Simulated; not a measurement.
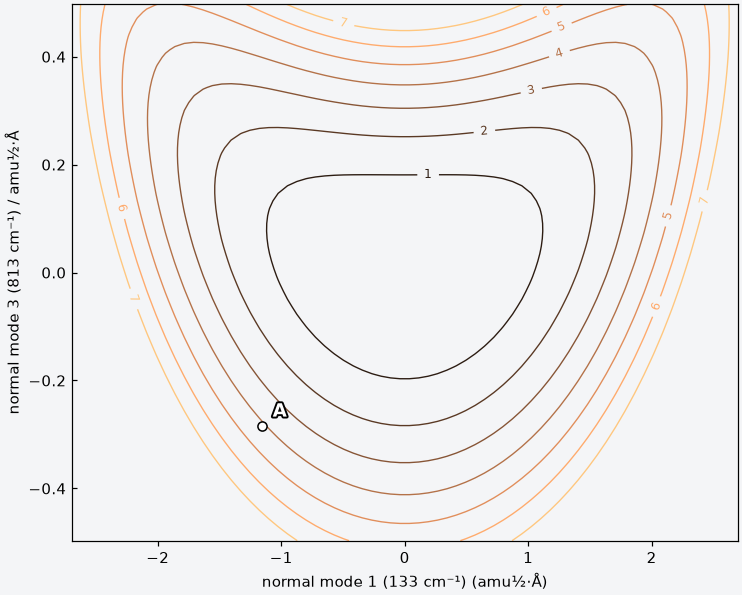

BrFMg, SMILES [F][Mg][Br]. First axis: normal mode 1 (133 cm⁻¹). Second axis: normal mode 3 (813 cm⁻¹). Nothing is relaxed (straight displacements along the two mass-weighted modes). Grid: 15 × 15 points; 120 points were computed and 105 follow by symmetry. Points are written as (first, second). Energies are in kcal/mol, from the lowest grid point. The calculation used RHF/def2-TZVP.

Drawn: contour lines labelled in kcal/mol (none above 7), the point A. Between grid points the surface is interpolated.

Which way does the force act at A, and how strong is it?

Answer. A, at (−1.156 amu½·Å, −0.284 amu½·Å), is not a stationary point. The computed force is 3.9 kcal/mol for each amu½·Å towards larger values of normal mode 1 (133 cm⁻¹) and 15 kcal/mol for each amu½·Å towards larger values of normal mode 3 (813 cm⁻¹).

Run time: the run behind this (3 atoms in its input) took 4.3 min (wall time) on one thread of Arm Neoverse V1. The host was shared with other jobs. The program was a development build.
